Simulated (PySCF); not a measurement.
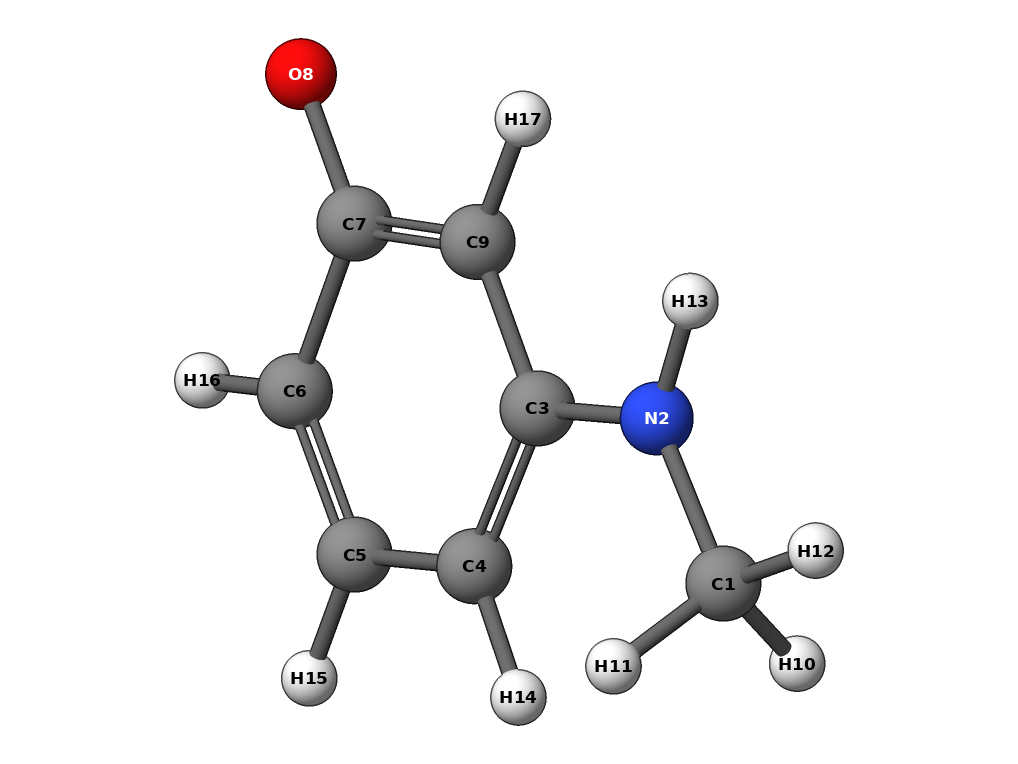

The questions are on Mulliken spin populations. Charge 0, doublet. The geometry was computed by an optimisation with GFN2-xTB. No frequency run is at hand to confirm it as a minimum. Properties computed with UKS B3LYP, pcH-1 on C H N O, non-relativistic (PySCF 2.14.0).

### Which atom carries the largest spin population?

C4 (0.44 e).

### Which atom has the lowest spin population?

C5 (−0.18 e); a negative value comes from spin polarisation.

Give the Mulliken spin populations atom by atom.

```json
{"atom": "C1", "value (e)": "0.00"}
{"atom": "N2", "value (e)": "−0.02"}
{"atom": "C3", "value (e)": "−0.12"}
{"atom": "C4", "value (e)": "0.44"}
{"atom": "C5", "value (e)": "−0.18"}
{"atom": "C6", "value (e)": "0.37"}
{"atom": "C7", "value (e)": "−0.10"}
{"atom": "O8", "value (e)": "0.40"}
{"atom": "C9", "value (e)": "0.26"}
{"atom": "H10", "value (e)": "0.00"}
{"atom": "H11", "value (e)": "0.00"}
{"atom": "H12", "value (e)": "0.00"}
{"atom": "H13", "value (e)": "0.00"}
{"atom": "H14", "value (e)": "−0.02"}
{"atom": "H15", "value (e)": "0.01"}
{"atom": "H16", "value (e)": "−0.02"}
{"atom": "H17", "value (e)": "−0.01"}
```

Mulliken values depend strongly on the basis set.

The PySCF run behind this (17 atoms in its input) needed 1.8 min (wall time) on one thread of Arm Neoverse V2, with a peak memory of 0.97 GiB. The host was shared with other jobs.
